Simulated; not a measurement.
**Nudged elastic band, with input and output: WH$_{3}$Cl$_{4}$OF (part 2 of 2)**

The same run, continued: WH$_{3}$Cl$_{4}$OF; RKS PBE/def2-SVP. It belongs to a series of runs on one base structure; here: band between the two ends.

Geometry of the input (Å):
```
W  0.1580  0.0993  0.0883
O  -0.3979  0.4533  1.9289
H  -1.3500  0.3067  2.1379
Cl 2.0592  0.1597  -1.2457
Cl -0.2179  2.2788  -0.5600
Cl -2.2048  -0.3944  0.1038
Cl 0.7056  -2.0901  0.5563
H  -0.4433  -0.4091  -1.3959
F  1.9419  0.8764  1.7410
H  1.1769  0.8729  2.3289
```

### Log, continued
```
NEB iter  45: max|band force component| = 4.867e-2 eV/Å  barrier→ = 0.0671 eV  barrier← = 0.6789 eV  CI = image 3  Δτ_max = 0.0302 Å  (311 SCF iters)
the calculation of the forces begins
reference -56691.55097458 eV, -2083.3760714025 hartree; 51, 51 occupied and 96, 96 virtual orbitals, 1552 factors
1552 factors; their error is unknown
mean field evaluation 3488: about -56691.0170 eV, gradient 1.4e-3 eV
mean field -56691.01701833 eV, -2083.3564488722 hartree, gradient 1.4e-5 eV, S^2 0.000000; 1 other end points of the search recorded, 0 dependent functions left out
the calculation of the forces begins
reference -56691.01709103 eV, -2083.3564515440 hartree; 51, 51 occupied and 96, 96 virtual orbitals, 1552 factors
NEB iter  46: max|band force component| = 2.741e-2 eV/Å  barrier→ = 0.0670 eV  barrier← = 0.6789 eV  CI = image 3  Δτ_max = 0.0000 Å  (628 SCF iters)
```

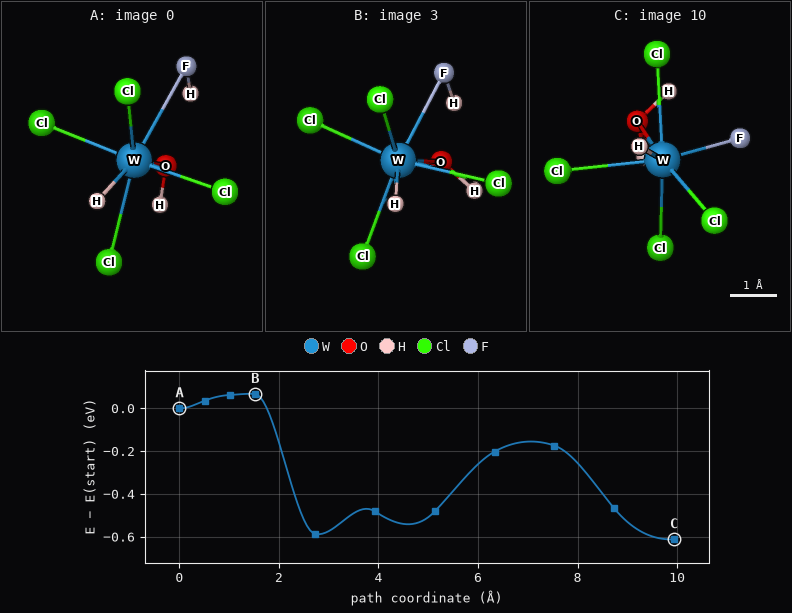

**Figure 1.** Images of the last band (counted from 0; ball-and-stick, seen at a tilt) above the energy along the path; the line is a cubic interpolation that uses the forces. The highest image is number 3, 0.067 eV above the start and 0.679 eV above the end (the climbing image); the end lies 0.612 eV below the start. A further maximum stands at image 8, −0.174 eV from the start, so the path isn't one elementary step. The path is 9.93 Å long. The band converged in 46 iterations.

```
Total energy: -56691.01709103 eV, -2083.3564515440 hartree
Atom 0 at     0.148894    -0.079556     0.132155 Å, force    -0.008967    -0.001228    -0.004660 eV/Å
Atom 1 at    -0.429641     0.413855     2.026730 Å, force    -0.009123    -0.023446     0.013186 eV/Å
Atom 2 at    -1.121401     1.096711     2.141325 Å, force     0.009362     0.017011    -0.006284 eV/Å
Atom 3 at     1.968425    -0.049428    -1.308194 Å, force     0.003987     0.000896    -0.000668 eV/Å
Atom 4 at    -0.253897     2.239756    -0.180422 Å, force    -0.002596     0.003905     0.002815 eV/Å
Atom 5 at    -1.981638    -0.937709    -0.148938 Å, force     0.005620    -0.001103    -0.004114 eV/Å
Atom 6 at     0.837508    -2.192405     0.797454 Å, force     0.000002    -0.001145     0.003102 eV/Å
Atom 7 at    -0.387581     0.195214    -1.418723 Å, force    -0.001357    -0.000290     0.003420 eV/Å
Atom 8 at     1.758630     0.715070     1.517846 Å, force     0.019193    -0.000539    -0.012001 eV/Å
Atom 9 at     0.888601     0.752091     2.124165 Å, force    -0.016122     0.005940     0.005203 eV/Å
Dipole moment:    -0.313461     0.156032     0.287933 e Å
this run last wrote the band of iteration 46 to [file]
```

### The last band as extended XYZ (Å, eV, eV/Å)
```
10
Properties=species:S:1:pos:R:3:forces:R:3 image=0 energy=-56691.08404
W     0.1580    0.0993    0.0883    0.0055  -0.0074   0.0022
O    -0.3979    0.4533    1.9289    0.0114  -0.0006  -0.0171
H    -1.3500    0.3067    2.1379   -0.0126   0.0022   0.0205
Cl    2.0592    0.1597   -1.2457   -0.0068   0.0042  -0.0010
Cl   -0.2179    2.2788   -0.5600    0.0064  -0.0038   0.0002
Cl   -2.2048   -0.3944    0.1038    0.0101   0.0001  -0.0025
Cl    0.7056   -2.0901    0.5563   -0.0055   0.0022  -0.0011
H    -0.4433   -0.4091   -1.3959    0.0015   0.0026   0.0061
F     1.9419    0.8764    1.7410    0.0065   0.0092  -0.0025
H     1.1769    0.8729    2.3289   -0.0166  -0.0086  -0.0047
10
Properties=species:S:1:pos:R:3:forces:R:3 image=1 energy=-56691.04820
W     0.1531    0.0269    0.1072    0.0043   0.0137  -0.0042
O    -0.4195    0.4654    1.9410    0.0050   0.0032  -0.0039
H    -1.3727    0.5280    2.1620   -0.0105  -0.0517   0.0031
Cl    2.0147    0.0712   -1.2940    0.0094   0.0102   0.0036
Cl   -0.1617    2.2674   -0.4118    0.0031   0.0019  -0.0247
Cl   -2.1312   -0.6309    0.0628   -0.0140   0.0425   0.0193
Cl    0.7889   -2.1236    0.6473   -0.0116   0.0053  -0.0143
H    -0.4447   -0.1624   -1.4475    0.0008  -0.0419  -0.0013
F     1.8880    0.8341    1.6632    0.0082   0.0084   0.0120
H     1.1132    0.8776    2.2532    0.0053   0.0083   0.0103
10
Properties=species:S:1:pos:R:3:forces:R:3 image=2 energy=-56691.02165
W     0.1305   -0.0383    0.1233   -0.0032   0.0024  -0.0024
O    -0.4371    0.4423    1.9632   -0.0009   0.0024   0.0003
H    -1.3202    0.8153    2.1553   -0.0036  -0.0090   0.0010
Cl    1.9679    0.0000   -1.3107   -0.0002  -0.0001  -0.0004
Cl   -0.1665    2.2563   -0.2907    0.0039   0.0013  -0.0035
Cl   -2.0547   -0.8495   -0.0431    0.0000   0.0027   0.0018
Cl    0.8415   -2.1550    0.7380    0.0005   0.0010  -0.0002
H    -0.4435    0.0611   -1.4408   -0.0011  -0.0026   0.0004
F     1.8473    0.7742    1.5978    0.0036  -0.0012   0.0023
H     1.0627    0.8472    2.1911    0.0011   0.0032   0.0007
10
Properties=species:S:1:pos:R:3:forces:R:3 image=3 energy=-56691.01702
W     0.1489   -0.0796    0.1322   -0.0090  -0.0012  -0.0047
O    -0.4296    0.4139    2.0267   -0.0091  -0.0234   0.0132
H    -1.1214    1.0967    2.1413    0.0094   0.0170  -0.0063
Cl    1.9684   -0.0494   -1.3082    0.0040   0.0009  -0.0007
Cl   -0.2539    2.2398   -0.1804   -0.0026   0.0039   0.0028
Cl   -1.9816   -0.9377   -0.1489    0.0056  -0.0011  -0.0041
Cl    0.8375   -2.1924    0.7975    0.0000  -0.0011   0.0031
H    -0.3876    0.1952   -1.4187   -0.0014  -0.0003   0.0034
F     1.7586    0.7151    1.5178    0.0192  -0.0005  -0.0120
H     0.8886    0.7521    2.1242   -0.0161   0.0059   0.0052
10
Properties=species:S:1:pos:R:3:forces:R:3 image=4 energy=-56691.67026
W     0.3620   -0.0115    0.0386    0.0123   0.0146   0.0151
O    -0.4763    0.3448    2.1787    0.0119   0.0103   0.0211
H    -0.9206    1.2232    2.1100    0.0039  -0.0093  -0.0111
Cl    1.9785   -0.4243   -1.5542   -0.0026  -0.0292  -0.0267
Cl   -0.5048    2.2207   -0.0382   -0.0143   0.0088   0.0082
Cl   -1.7977   -0.8625   -0.2275    0.0181  -0.0018   0.0036
Cl    0.8725   -2.0948    0.9697   -0.0057   0.0049   0.0120
H    -0.1994    0.3612   -1.4860    0.0194   0.0175  -0.0073
F     1.7549    0.8565    1.0315    0.0002   0.0094  -0.0452
H     0.3589    0.5402    2.6608   -0.0433  -0.0253   0.0302
10
Properties=species:S:1:pos:R:3:forces:R:3 image=5 energy=-56691.56546
W     0.4576   -0.0095    0.0571   -0.0033   0.0370   0.0035
O    -0.3315    0.3675    2.2385    0.0253   0.0060   0.0156
H    -1.2818    0.5997    2.1383    0.0097  -0.1239   0.0416
Cl    1.7999   -0.6923   -1.6948    0.0832   0.0952   0.0522
Cl   -0.3581    2.2601    0.1402    0.0441   0.0003  -0.1594
Cl   -1.7193   -0.8389   -0.1626   -0.0509   0.1147   0.0869
Cl    0.9668   -2.0878    1.0258   -0.0850  -0.0202  -0.0719
H    -0.1386    0.5314   -1.4060   -0.0103  -0.1513  -0.0294
F     1.9533    0.7866    0.8997   -0.0343   0.0634   0.0082
H     0.0796    1.2368    2.4472    0.0214  -0.0212   0.0528
10
Properties=species:S:1:pos:R:3:forces:R:3 image=6 energy=-56691.56516
W     0.4420    0.0446    0.0539    0.0196  -0.0234   0.0033
O    -0.1987    0.3154    2.2474   -0.0148   0.0362  -0.0343
H    -1.1789    0.2606    2.3150   -0.0356   0.0563  -0.0360
Cl    2.0919   -0.3167   -1.5294   -0.0340  -0.0278  -0.0634
Cl   -0.2753    2.2526   -0.3655   -0.0129   0.0253   0.1359
Cl   -1.9117   -0.4644    0.1312    0.0136  -0.0912  -0.0301
Cl    0.7268   -2.1420    0.7436    0.0531  -0.0059   0.0588
H    -0.2162    0.0400   -1.4838   -0.0105   0.0679  -0.0060
F     1.8425    1.0011    0.9375    0.0524  -0.0791  -0.0070
H     0.1054    1.1625    2.6336   -0.0307   0.0418  -0.0212
10
Properties=species:S:1:pos:R:3:forces:R:3 image=7 energy=-56691.28583
W     0.3740    0.1731    0.0757    0.0063  -0.0144   0.0022
O    -0.0412    0.0995    2.3541   -0.0293   0.0187   0.0024
H    -1.0083   -0.0208    2.4935   -0.0361   0.0438  -0.0187
Cl    2.2453   -0.1311   -1.2699   -0.0118   0.0016  -0.0474
Cl   -0.2498    2.1735   -0.9736   -0.0112   0.0174   0.0538
Cl   -1.9991   -0.1062    0.2968    0.0061  -0.0434  -0.0139
Cl    0.4908   -2.1096    0.4389    0.0351  -0.0040   0.0148
H    -0.1789   -0.2709   -1.4534   -0.0070   0.0097   0.0051
F     1.5704    1.3913    0.9683    0.0498  -0.0407   0.0026
H     0.2248    0.9547    2.7531   -0.0019   0.0112  -0.0008
10
Properties=species:S:1:pos:R:3:forces:R:3 image=8 energy=-56691.25794
W     0.2710    0.2708    0.0397   -0.0051   0.0108   0.0008
O     0.2093   -0.0618    2.3588    0.0191  -0.0112  -0.0020
H    -0.6397   -0.4470    2.6615    0.0231  -0.0280   0.0093
Cl    2.3596   -0.0997   -0.8777    0.0110   0.0015   0.0334
Cl   -0.1893    2.0541   -1.4249    0.0026  -0.0124  -0.0356
Cl   -2.0406    0.2520    0.4193   -0.0072   0.0276   0.0102
Cl    0.1938   -2.0687    0.2836   -0.0260   0.0022  -0.0098
H    -0.1447   -0.3249   -1.4817    0.0086  -0.0049  -0.0014
F     1.1254    1.7470    0.9466   -0.0300   0.0218  -0.0036
H     0.2831    0.8318    2.7582    0.0040  -0.0073  -0.0013
10
Properties=species:S:1:pos:R:3:forces:R:3 image=9 energy=-56691.55090
W     0.1283    0.3363   -0.0262   -0.0395   0.0182  -0.0146
O     0.4327   -0.1947    2.2575    0.0626  -0.0309  -0.0308
H    -0.4118   -0.5651    2.5931    0.0534  -0.0214  -0.0192
Cl    2.4052   -0.0869   -0.2992    0.0180  -0.0033   0.1696
Cl   -0.4466    1.8873   -1.6405   -0.0641  -0.0528  -0.0679
Cl   -2.0828    0.4949    0.7571   -0.0121   0.0693   0.0859
Cl   -0.2133   -1.9961    0.0541   -0.1142   0.0179  -0.0566
H     0.2975   -0.3104   -1.5552    0.1288  -0.0044  -0.0200
F     0.8136    1.8870    0.8869   -0.0855   0.0375  -0.0191
H     0.5051    0.7011    2.6558    0.0525  -0.0300  -0.0273
10
Properties=species:S:1:pos:R:3:forces:R:3 image=10 energy=-56691.69590
W     0.0866    0.3434   -0.0290   -0.0076   0.0009  -0.0131
O     0.3911   -0.3360    2.1746   -0.0050   0.0252   0.0214
H    -0.4800   -0.0882    2.5686    0.0187  -0.0069  -0.0066
Cl    2.4031   -0.0598    0.0931    0.0043  -0.0022  -0.0030
Cl   -0.7561    1.6540   -1.7282    0.0113   0.0010  -0.0074
Cl   -2.0974    0.5121    0.9472    0.0053  -0.0145   0.0086
Cl   -0.4053   -1.9199   -0.2544   -0.0079   0.0048   0.0119
H     0.6439   -0.1802   -1.5099    0.0024   0.0112   0.0044
F     0.5871    1.9656    0.8415   -0.0032   0.0002  -0.0004
H     1.0550    0.2626    2.5800   -0.0183  -0.0197  -0.0158
```

### Summary

| quantity | value |
| --- | --- |
| outcome | converged |
| highest image above the start | 0.067 eV |
| highest image above the end | 0.679 eV |
| wall time | 15 min (CPU time 58 min) |
| peak memory | 0.28 GiB |

### Notes

Whether the highest image is a saddle point, and of what order, was not checked.

Hardware used: 4 threads of Arm Neoverse V2. The host was shared with other jobs. The program was a development build.
